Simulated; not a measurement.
**Molecular dynamics of AlSiH3Cl2O (part 1 of 2)**

System: AlSiH3Cl2O.
Method: RKS PBE0-D4/6-31G.

It belongs to a series of runs on one base structure; here: dynamics from the start. Figures and captions count atoms from 1; the log counts them from 0 in places.

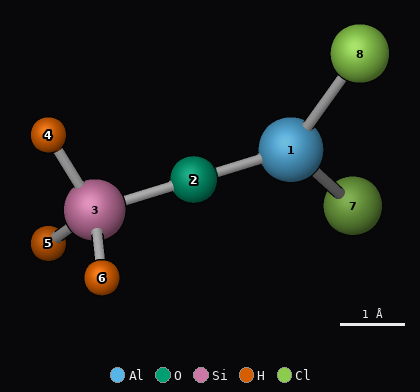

*The structure as given in the input (ball-and-stick view, seen at a tilt; atoms are numbered from 1 in the order of the input). Sticks mark near contacts.*

Bond lengths as drawn: Al–Cl 2.17 Å, Al–O 1.67 Å, H–Si 1.50 Å and O–Si 1.70 Å.

**Input file**
```yaml
crystal:
  periodic: [false, false, false]
  atoms:
    - { symbol: Al, position_ang: [-0.139427, -0.019148, -0.237436] }
    - { symbol: O, position_ang: [-0.75581, -0.230939, 1.303869] }
    - { symbol: Si, position_ang: [-1.379936, -0.448194, 2.872817] }
    - { symbol: H, position_ang: [-2.596994, -1.324337, 2.799981] }
    - { symbol: H, position_ang: [-0.334424, -1.098674, 3.731891] }
    - { symbol: H, position_ang: [-1.746592, 0.893272, 3.438715] }
    - { symbol: Cl, position_ang: [1.993069, 0.161339, -0.580942] }
    - { symbol: Cl, position_ang: [-1.442885, 0.085982, -1.965894] }
basis:
  gaussian: { orbitals: "6-31G" }
hamiltonian:
  xc: pbe0
  dispersion: d4
md:
  timestep: 1.0
  n_steps: 100
  ensemble: nve
  temperature: 500.0
  initial_velocities: maxwell_boltzmann
  seed: 590859
```

Hardware: 1 thread of Arm Neoverse V1, 24 GiB of memory available, shared host.

Launch command:
```bash
dft run input.yaml --threads 1 --pin off --max-ram 2048MiB --backend cpu --events-out ev --progress --plain --runs-dir out
```

**Output**
```
Engine: dft, aarch64-unknown-linux-gnu
Functional definition: PBE0
  parameter a = 0.25
  parameter kappa = 0.804
  parameter beta = 0.06672455060314922
  exchange = (1 - a)*pbe_x(kappa = kappa, mu = beta*pi^2/3) + a*exact_x
  correlation = pbe_c(beta = beta)
785 factors; integrals over basis functions are off by at most 1.6e-4 eV
mean field evaluation 1: about -41593.8146 eV, gradient 5.5e1 eV
mean field evaluation 2: about -41574.6001 eV, gradient 1.1e2 eV
mean field evaluation 4: about -41599.5637 eV, gradient 4.8e0 eV
mean field evaluation 8: about -41599.6945 eV, gradient 8.8e-2 eV
mean field -41599.69449323 eV, -1528.7605753406 hartree, gradient 2.3e-5 eV, S^2 0.000000; 0 other end points of the search recorded, 0 dependent functions left out
the calculation of the forces begins
reference -41599.69452822 eV, -1528.7605766265 hartree; 36, 36 occupied and 31, 31 virtual orbitals, 785 factors
md step     0: t =     0.00 fs  T =   500.0 K  F+E_penalty+E_count = -41599.87733674 eV  E_kin = 0.387780 eV  conserved = -41599.48955674 eV  (25 SCF iters)
these checks for a lower state are left out or cut short: starts, cluster_reference, orbital_swaps, neighbouring_geometries, increment
785 factors; integrals over basis functions are off by at most 1.7e-4 eV
mean field evaluation 16: about -41599.6079 eV, gradient 1.2e0 eV
mean field -41599.67063100 eV, -1528.7596984197 hartree, gradient 1.4e-5 eV, S^2 0.000000; 0 other end points of the search recorded, 0 dependent functions left out
the calculation of the forces begins
reference -41599.67066594 eV, -1528.7596997038 hartree; 36, 36 occupied and 31, 31 virtual orbitals, 785 factors
md step     1: t =     1.00 fs  T =   470.8 K  F+E_penalty+E_count = -41599.85357395 eV  E_kin = 0.365108 eV  conserved = -41599.48846560 eV  (29 SCF iters, 3 dispersion substeps)
[... from here on the SCF iterations and repeated set-up lines of each step are left out, up to the last step ...]
md step     2: t =     2.00 fs  T =   399.2 K  F+E_penalty+E_count = -41599.79620302 eV  E_kin = 0.309593 eV  conserved = -41599.48660975 eV  (29 SCF iters, 3 dispersion substeps)
md step     3: t =     3.00 fs  T =   320.0 K  F+E_penalty+E_count = -41599.73323556 eV  E_kin = 0.248214 eV  conserved = -41599.48502181 eV  (29 SCF iters, 3 dispersion substeps)
md step     4: t =     4.00 fs  T =   264.2 K  F+E_penalty+E_count = -41599.68923672 eV  E_kin = 0.204900 eV  conserved = -41599.48433677 eV  (29 SCF iters, 3 dispersion substeps)
md step     5: t =     5.00 fs  T =   245.5 K  F+E_penalty+E_count = -41599.67504434 eV  E_kin = 0.190367 eV  conserved = -41599.48467716 eV  (23 SCF iters, 3 dispersion substeps)
md step     6: t =     6.00 fs  T =   257.6 K  F+E_penalty+E_count = -41599.68554342 eV  E_kin = 0.199772 eV  conserved = -41599.48577105 eV  (29 SCF iters, 3 dispersion substeps)
md step     7: t =     7.00 fs  T =   279.3 K  F+E_penalty+E_count = -41599.70375815 eV  E_kin = 0.216591 eV  conserved = -41599.48716710 eV  (30 SCF iters, 3 dispersion substeps)
md step     8: t =     8.00 fs  T =   283.7 K  F+E_penalty+E_count = -41599.70830879 eV  E_kin = 0.220048 eV  conserved = -41599.48826053 eV  (29 SCF iters, 3 dispersion substeps)
md step     9: t =     9.00 fs  T =   251.9 K  F+E_penalty+E_count = -41599.68361894 eV  E_kin = 0.195388 eV  conserved = -41599.48823115 eV  (29 SCF iters, 3 dispersion substeps)
md step    10: t =    10.00 fs  T =   188.2 K  F+E_penalty+E_count = -41599.63247596 eV  E_kin = 0.145941 eV  conserved = -41599.48653447 eV  (29 SCF iters, 3 dispersion substeps)
md step    11: t =    11.00 fs  T =   126.9 K  F+E_penalty+E_count = -41599.58253048 eV  E_kin = 0.098453 eV  conserved = -41599.48407722 eV  (29 SCF iters, 3 dispersion substeps)
md step    12: t =    12.00 fs  T =   113.0 K  F+E_penalty+E_count = -41599.57087273 eV  E_kin = 0.087640 eV  conserved = -41599.48323289 eV  (23 SCF iters, 3 dispersion substeps)
md step    13: t =    13.00 fs  T =   160.6 K  F+E_penalty+E_count = -41599.60968297 eV  E_kin = 0.124574 eV  conserved = -41599.48510863 eV  (24 SCF iters, 3 dispersion substeps)
md step    14: t =    14.00 fs  T =   236.3 K  F+E_penalty+E_count = -41599.67110954 eV  E_kin = 0.183259 eV  conserved = -41599.48785098 eV  (29 SCF iters, 3 dispersion substeps)
md step    15: t =    15.00 fs  T =   289.2 K  F+E_penalty+E_count = -41599.71337358 eV  E_kin = 0.224264 eV  conserved = -41599.48910909 eV  (30 SCF iters, 3 dispersion substeps)
md step    16: t =    16.00 fs  T =   292.8 K  F+E_penalty+E_count = -41599.71545625 eV  E_kin = 0.227065 eV  conserved = -41599.48839156 eV  (29 SCF iters, 3 dispersion substeps)
md step    17: t =    17.00 fs  T =   257.6 K  F+E_penalty+E_count = -41599.68637627 eV  E_kin = 0.199753 eV  conserved = -41599.48662336 eV  (26 SCF iters, 3 dispersion substeps)
md step    18: t =    18.00 fs  T =   215.8 K  F+E_penalty+E_count = -41599.65233367 eV  E_kin = 0.167370 eV  conserved = -41599.48496403 eV  (30 SCF iters, 3 dispersion substeps)
md step    19: t =    19.00 fs  T =   199.3 K  F+E_penalty+E_count = -41599.63875329 eV  E_kin = 0.154566 eV  conserved = -41599.48418772 eV  (23 SCF iters, 3 dispersion substeps)
md step    20: t =    20.00 fs  T =   223.4 K  F+E_penalty+E_count = -41599.65778933 eV  E_kin = 0.173294 eV  conserved = -41599.48449514 eV  (22 SCF iters, 3 dispersion substeps)
md step    21: t =    21.00 fs  T =   282.6 K  F+E_penalty+E_count = -41599.70479486 eV  E_kin = 0.219167 eV  conserved = -41599.48562744 eV  (23 SCF iters, 3 dispersion substeps)
md step    22: t =    22.00 fs  T =   354.5 K  F+E_penalty+E_count = -41599.76209448 eV  E_kin = 0.274955 eV  conserved = -41599.48713923 eV  (29 SCF iters, 3 dispersion substeps)
md step    23: t =    23.00 fs  T =   409.6 K  F+E_penalty+E_count = -41599.80615077 eV  E_kin = 0.317657 eV  conserved = -41599.48849416 eV  (30 SCF iters, 3 dispersion substeps)
md step    24: t =    24.00 fs  T =   422.5 K  F+E_penalty+E_count = -41599.81664310 eV  E_kin = 0.327683 eV  conserved = -41599.48896000 eV  (30 SCF iters, 3 dispersion substeps)
md step    25: t =    25.00 fs  T =   387.1 K  F+E_penalty+E_count = -41599.78806226 eV  E_kin = 0.300219 eV  conserved = -41599.48784368 eV  (30 SCF iters, 3 dispersion substeps)
md step    26: t =    26.00 fs  T =   327.0 K  F+E_penalty+E_count = -41599.73909827 eV  E_kin = 0.253620 eV  conserved = -41599.48547789 eV  (30 SCF iters, 3 dispersion substeps)
md step    27: t =    27.00 fs  T =   286.1 K  F+E_penalty+E_count = -41599.70572488 eV  E_kin = 0.221881 eV  conserved = -41599.48384428 eV  (24 SCF iters, 3 dispersion substeps)
md step    28: t =    28.00 fs  T =   292.8 K  F+E_penalty+E_count = -41599.71177879 eV  E_kin = 0.227048 eV  conserved = -41599.48473128 eV  (23 SCF iters, 3 dispersion substeps)
md step    29: t =    29.00 fs  T =   331.3 K  F+E_penalty+E_count = -41599.74412841 eV  E_kin = 0.256906 eV  conserved = -41599.48722208 eV  (30 SCF iters, 3 dispersion substeps)
md step    30: t =    30.00 fs  T =   356.8 K  F+E_penalty+E_count = -41599.76556936 eV  E_kin = 0.276705 eV  conserved = -41599.48886467 eV  (29 SCF iters, 3 dispersion substeps)
md step    31: t =    31.00 fs  T =   337.2 K  F+E_penalty+E_count = -41599.75005363 eV  E_kin = 0.261530 eV  conserved = -41599.48852401 eV  (29 SCF iters, 3 dispersion substeps)
md step    32: t =    32.00 fs  T =   275.9 K  F+E_penalty+E_count = -41599.70082616 eV  E_kin = 0.213975 eV  conserved = -41599.48685097 eV  (29 SCF iters, 3 dispersion substeps)
md step    33: t =    33.00 fs  T =   202.5 K  F+E_penalty+E_count = -41599.64216444 eV  E_kin = 0.157060 eV  conserved = -41599.48510439 eV  (30 SCF iters, 3 dispersion substeps)
md step    34: t =    34.00 fs  T =   150.0 K  F+E_penalty+E_count = -41599.60049533 eV  E_kin = 0.116302 eV  conserved = -41599.48419335 eV  (23 SCF iters, 3 dispersion substeps)
md step    35: t =    35.00 fs  T =   136.3 K  F+E_penalty+E_count = -41599.59001222 eV  E_kin = 0.105678 eV  conserved = -41599.48433433 eV  (23 SCF iters, 3 dispersion substeps)
md step    36: t =    36.00 fs  T =   159.3 K  F+E_penalty+E_count = -41599.60875248 eV  E_kin = 0.123512 eV  conserved = -41599.48524048 eV  (24 SCF iters, 3 dispersion substeps)
md step    37: t =    37.00 fs  T =   201.3 K  F+E_penalty+E_count = -41599.64262700 eV  E_kin = 0.156123 eV  conserved = -41599.48650362 eV  (26 SCF iters, 3 dispersion substeps)
md step    38: t =    38.00 fs  T =   237.5 K  F+E_penalty+E_count = -41599.67193796 eV  E_kin = 0.184234 eV  conserved = -41599.48770410 eV  (30 SCF iters, 3 dispersion substeps)
md step    39: t =    39.00 fs  T =   245.5 K  F+E_penalty+E_count = -41599.67865337 eV  E_kin = 0.190414 eV  conserved = -41599.48823952 eV  (30 SCF iters, 3 dispersion substeps)
md step    40: t =    40.00 fs  T =   217.6 K  F+E_penalty+E_count = -41599.65614878 eV  E_kin = 0.168724 eV  conserved = -41599.48742491 eV  (30 SCF iters, 3 dispersion substeps)
md step    41: t =    41.00 fs  T =   172.0 K  F+E_penalty+E_count = -41599.61873960 eV  E_kin = 0.133393 eV  conserved = -41599.48534701 eV  (29 SCF iters, 3 dispersion substeps)
md step    42: t =    42.00 fs  T =   148.0 K  F+E_penalty+E_count = -41599.59844624 eV  E_kin = 0.114775 eV  conserved = -41599.48367100 eV  (24 SCF iters, 3 dispersion substeps)
md step    43: t =    43.00 fs  T =   174.7 K  F+E_penalty+E_count = -41599.61980567 eV  E_kin = 0.135517 eV  conserved = -41599.48428905 eV  (24 SCF iters, 3 dispersion substeps)
md step    44: t =    44.00 fs  T =   240.8 K  F+E_penalty+E_count = -41599.67350851 eV  E_kin = 0.186790 eV  conserved = -41599.48671854 eV  (30 SCF iters, 3 dispersion substeps)
md step    45: t =    45.00 fs  T =   302.8 K  F+E_penalty+E_count = -41599.72343328 eV  E_kin = 0.234806 eV  conserved = -41599.48862767 eV  (30 SCF iters, 3 dispersion substeps)
md step    46: t =    46.00 fs  T =   323.9 K  F+E_penalty+E_count = -41599.73990491 eV  E_kin = 0.251242 eV  conserved = -41599.48866278 eV  (30 SCF iters, 3 dispersion substeps)
md step    47: t =    47.00 fs  T =   301.0 K  F+E_penalty+E_count = -41599.72070075 eV  E_kin = 0.233434 eV  conserved = -41599.48726685 eV  (30 SCF iters, 3 dispersion substeps)
md step    48: t =    48.00 fs  T =   258.3 K  F+E_penalty+E_count = -41599.68593263 eV  E_kin = 0.200315 eV  conserved = -41599.48561724 eV  (29 SCF iters, 3 dispersion substeps)
md step    49: t =    49.00 fs  T =   226.9 K  F+E_penalty+E_count = -41599.66058429 eV  E_kin = 0.175953 eV  conserved = -41599.48463114 eV  (29 SCF iters, 3 dispersion substeps)
md step    50: t =    50.00 fs  T =   226.3 K  F+E_penalty+E_count = -41599.66008261 eV  E_kin = 0.175494 eV  conserved = -41599.48458864 eV  (23 SCF iters, 3 dispersion substeps)
md step    51: t =    51.00 fs  T =   258.0 K  F+E_penalty+E_count = -41599.68540519 eV  E_kin = 0.200123 eV  conserved = -41599.48528211 eV  (30 SCF iters, 3 dispersion substeps)
md step    52: t =    52.00 fs  T =   308.8 K  F+E_penalty+E_count = -41599.72584244 eV  E_kin = 0.239458 eV  conserved = -41599.48638464 eV  (30 SCF iters, 3 dispersion substeps)
md step    53: t =    53.00 fs  T =   356.5 K  F+E_penalty+E_count = -41599.76410619 eV  E_kin = 0.276508 eV  conserved = -41599.48759811 eV  (29 SCF iters, 3 dispersion substeps)
md step    54: t =    54.00 fs  T =   378.0 K  F+E_penalty+E_count = -41599.78160931 eV  E_kin = 0.293136 eV  conserved = -41599.48847305 eV  (29 SCF iters, 3 dispersion substeps)
md step    55: t =    55.00 fs  T =   358.1 K  F+E_penalty+E_count = -41599.76607557 eV  E_kin = 0.277764 eV  conserved = -41599.48831121 eV  (29 SCF iters, 3 dispersion substeps)
md step    56: t =    56.00 fs  T =   303.3 K  F+E_penalty+E_count = -41599.72195317 eV  E_kin = 0.235255 eV  conserved = -41599.48669777 eV  (26 SCF iters, 3 dispersion substeps)
md step    57: t =    57.00 fs  T =   245.6 K  F+E_penalty+E_count = -41599.67503744 eV  E_kin = 0.190472 eV  conserved = -41599.48456557 eV  (29 SCF iters, 3 dispersion substeps)
md step    58: t =    58.00 fs  T =   223.3 K  F+E_penalty+E_count = -41599.65717638 eV  E_kin = 0.173154 eV  conserved = -41599.48402236 eV  (29 SCF iters, 3 dispersion substeps)
md step    59: t =    59.00 fs  T =   245.4 K  F+E_penalty+E_count = -41599.67612811 eV  E_kin = 0.190305 eV  conserved = -41599.48582289 eV  (30 SCF iters, 3 dispersion substeps)
md step    60: t =    60.00 fs  T =   280.3 K  F+E_penalty+E_count = -41599.70547601 eV  E_kin = 0.217392 eV  conserved = -41599.48808444 eV  (29 SCF iters, 3 dispersion substeps)
md step    61: t =    61.00 fs  T =   286.8 K  F+E_penalty+E_count = -41599.71112254 eV  E_kin = 0.222415 eV  conserved = -41599.48870790 eV  (29 SCF iters, 3 dispersion substeps)
md step    62: t =    62.00 fs  T =   251.0 K  F+E_penalty+E_count = -41599.68217435 eV  E_kin = 0.194681 eV  conserved = -41599.48749311 eV  (30 SCF iters, 3 dispersion substeps)
md step    63: t =    63.00 fs  T =   193.2 K  F+E_penalty+E_count = -41599.63546073 eV  E_kin = 0.149815 eV  conserved = -41599.48564580 eV  (30 SCF iters, 3 dispersion substeps)
md step    64: t =    64.00 fs  T =   146.9 K  F+E_penalty+E_count = -41599.59837320 eV  E_kin = 0.113959 eV  conserved = -41599.48441388 eV  (30 SCF iters, 3 dispersion substeps)
md step    65: t =    65.00 fs  T =   136.1 K  F+E_penalty+E_count = -41599.58985474 eV  E_kin = 0.105588 eV  conserved = -41599.48426667 eV  (24 SCF iters, 3 dispersion substeps)
md step    66: t =    66.00 fs  T =   164.5 K  F+E_penalty+E_count = -41599.61252479 eV  E_kin = 0.127574 eV  conserved = -41599.48495092 eV  (24 SCF iters, 3 dispersion substeps)
md step    67: t =    67.00 fs  T =   219.0 K  F+E_penalty+E_count = -41599.65584438 eV  E_kin = 0.169809 eV  conserved = -41599.48603504 eV  (29 SCF iters, 3 dispersion substeps)
md step    68: t =    68.00 fs  T =   277.9 K  F+E_penalty+E_count = -41599.70270234 eV  E_kin = 0.215497 eV  conserved = -41599.48720535 eV  (29 SCF iters, 3 dispersion substeps)
md step    69: t =    69.00 fs  T =   318.3 K  F+E_penalty+E_count = -41599.73496221 eV  E_kin = 0.246868 eV  conserved = -41599.48809400 eV  (30 SCF iters, 3 dispersion substeps)
md step    70: t =    70.00 fs  T =   324.6 K  F+E_penalty+E_count = -41599.73988869 eV  E_kin = 0.251783 eV  conserved = -41599.48810543 eV  (29 SCF iters, 3 dispersion substeps)
md step    71: t =    71.00 fs  T =   299.4 K  F+E_penalty+E_count = -41599.71906083 eV  E_kin = 0.232228 eV  conserved = -41599.48683288 eV  (30 SCF iters, 3 dispersion substeps)
md step    72: t =    72.00 fs  T =   268.3 K  F+E_penalty+E_count = -41599.69305350 eV  E_kin = 0.208054 eV  conserved = -41599.48499923 eV  (29 SCF iters, 3 dispersion substeps)
md step    73: t =    73.00 fs  T =   264.1 K  F+E_penalty+E_count = -41599.68927721 eV  E_kin = 0.204834 eV  conserved = -41599.48444316 eV  (23 SCF iters, 3 dispersion substeps)
md step    74: t =    74.00 fs  T =   295.9 K  F+E_penalty+E_count = -41599.71551244 eV  E_kin = 0.229518 eV  conserved = -41599.48599489 eV  (29 SCF iters, 3 dispersion substeps)
md step    75: t =    75.00 fs  T =   336.1 K  F+E_penalty+E_count = -41599.74877366 eV  E_kin = 0.260668 eV  conserved = -41599.48810541 eV  (26 SCF iters, 3 dispersion substeps)
md step    76: t =    76.00 fs  T =   346.2 K  F+E_penalty+E_count = -41599.75724572 eV  E_kin = 0.268462 eV  conserved = -41599.48878349 eV  (29 SCF iters, 3 dispersion substeps)
md step    77: t =    77.00 fs  T =   311.5 K  F+E_penalty+E_count = -41599.72931899 eV  E_kin = 0.241615 eV  conserved = -41599.48770376 eV  (29 SCF iters, 3 dispersion substeps)
md step    78: t =    78.00 fs  T =   249.9 K  F+E_penalty+E_count = -41599.67975201 eV  E_kin = 0.193819 eV  conserved = -41599.48593340 eV  (30 SCF iters, 3 dispersion substeps)
md step    79: t =    79.00 fs  T =   193.4 K  F+E_penalty+E_count = -41599.63467763 eV  E_kin = 0.150016 eV  conserved = -41599.48466185 eV  (30 SCF iters, 3 dispersion substeps)
md step    80: t =    80.00 fs  T =   166.6 K  F+E_penalty+E_count = -41599.61358314 eV  E_kin = 0.129203 eV  conserved = -41599.48438011 eV  (23 SCF iters, 3 dispersion substeps)
md step    81: t =    81.00 fs  T =   175.7 K  F+E_penalty+E_count = -41599.62113694 eV  E_kin = 0.136251 eV  conserved = -41599.48488568 eV  (23 SCF iters, 3 dispersion substeps)
md step    82: t =    82.00 fs  T =   211.2 K  F+E_penalty+E_count = -41599.64955606 eV  E_kin = 0.163771 eV  conserved = -41599.48578502 eV  (29 SCF iters, 3 dispersion substeps)
md step    83: t =    83.00 fs  T =   255.0 K  F+E_penalty+E_count = -41599.68454687 eV  E_kin = 0.197739 eV  conserved = -41599.48680740 eV  (29 SCF iters, 3 dispersion substeps)
md step    84: t =    84.00 fs  T =   286.8 K  F+E_penalty+E_count = -41599.71007663 eV  E_kin = 0.222399 eV  conserved = -41599.48767757 eV  (29 SCF iters, 3 dispersion substeps)
```

The PBE0-D4/6-31G dynamics run behind this (8 atoms in its input) took 7.9 min of wall time on one thread of Arm Neoverse V1. The machine was shared, so the time is rough. The program was a development build.
